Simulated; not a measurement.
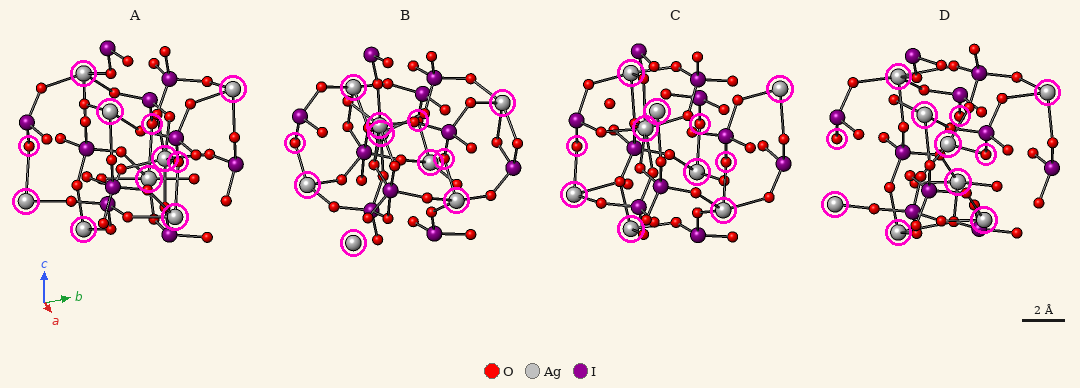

4 geometries from a converged minimum-energy path of a defect cell of composition Ag3I4O16 with an Ag vacancy (23 atoms in the cell), shuffled. A ball-and-stick model of the atoms within 6.0 Å of the middle of the path, seen slightly off an axis. The atoms that move most are ringed. Bonds to atoms that aren't drawn are left out.

These are results of an electronic-structure code, DFT, PAW plane waves, LDA, not measurements. Settings: plane-wave cutoff 420 eV; k-point mesh 3 × 3 × 2; cold smearing 0.15 eV; 3 movable images; climbing image; force threshold 0.05 eV/Å; iteration limit 40.

Q: Which frame is the top of the path?

A: D. In order along the path, whose images run from 0 to 4: C (image 0, 0.00 eV), B (image 1, +0.24 eV), D (image 3, +0.46 eV), A (image 4, −0.02 eV). An Ag atom travels furthest, 3.55 Å from end to end, roughly along [1 3 −2], on a path that bends up to 0.09 Å away from the straight line. At the highest image its nearest neighbour (O) is 2.04 Å away, against 2.13 Å at the start, and the surrounding atoms stand up to 0.52 Å off the mean of their end positions.

Limits of the set-up: the cell has an odd number of electrons but was run without spin polarisation; the periodic images lie only 7.2 Å apart, so the values are limited by the cell's size.

The run behind this (23 atoms in its input) took 38 min of wall time on 4 threads of Arm Neoverse V2, with a peak memory of 2.7 GiB. Launch command: `dft run input.yaml --threads 4 --pin off --max-ram 8192MiB --backend cpu --events-out ev --progress --plain --runs-dir out`. The host was shared, and the program was a development build.
